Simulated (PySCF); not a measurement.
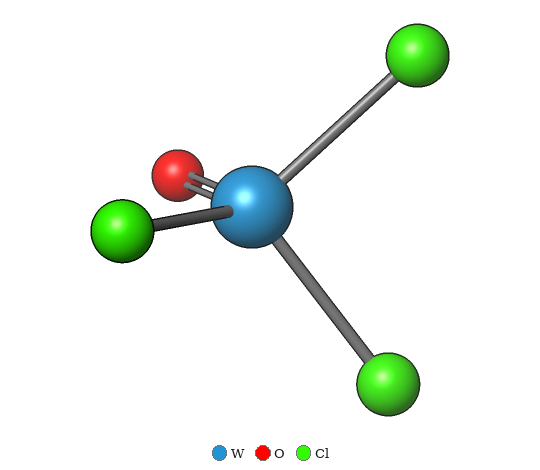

Rendered structure (ball-and-stick style). Double and triple bonds are drawn as two and three sticks.

Charge 0, doublet. Computed geometry: PBE0-D3(BJ)/def2-SVP optimisation. No frequency run is at hand to confirm it as a minimum. Other spin states may lie lower.

Q: Count the atoms of each element.

A: WCl₃O, 5 atoms: 1 tungsten, 3 chlorine and 1 oxygen.

Q: How many bonds of each kind are drawn?

A: 3 Cl–W, 1 O–W.

Q: What is its SMILES?

A: [O]=[W]([Cl])([Cl])[Cl]

The PBE0-D3(BJ)/def2-SVP geometry optimisation behind this (5 atoms in its input) took 78 s (wall time) on one thread (processor not recorded).
